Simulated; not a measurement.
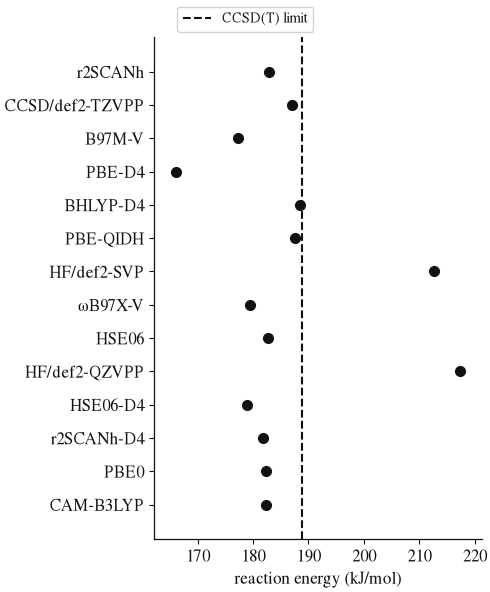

Electronic reaction energy of CH₃ClOZn (C[O][Zn][Cl]) + C₃H₈Si ([SiH3]C1CC1) → CH₄OZn (C[O][ZnH]) + C₃H₇ClSi ([SiH3]C1(Cl)CC1) (SMILES in brackets) at several levels (functionals in def2-TZVPP unless a basis is named), isolated molecules at PBE0-D4 triple-zeta geometries, minima by their frequencies, no zero-point or thermal terms. The line is frozen-core CCSD(T) at the basis limit (MP2 extrapolated from triple and quadruple zeta, plus CCSD(T) less MP2 in a smaller set). Choice of cores on heavy atoms: Zn/Cu 3s3p. PBE-QIDH holds a correlation term that converges slowly with the basis, so part of the distance to the limit is basis error. No dispersion term is added to r2SCANh, PBE-QIDH, HSE06, PBE0 and CAM-B3LYP. The distance of CCSD/def2-TZVPP and HF/def2-SVP to the limit includes basis error. The limit lies 7.7 kJ/mol from CCSD(T)/def2-TZVPP, so the line itself is uncertain by a part of that.

**Which level comes closest to the line (CCSD(T) limit), and which misses most?**

Closest BHLYP-D4 (188.5 kJ/mol), against 188.8 kJ/mol; farthest HF/def2-QZVPP (217.3 kJ/mol).

**What range do the values span, the line included?**

From 166.1 kJ/mol (PBE-D4) to 217.3 kJ/mol (HF/def2-QZVPP).

Note: no scalar relativity up to krypton; one conformer of each flexible molecule.
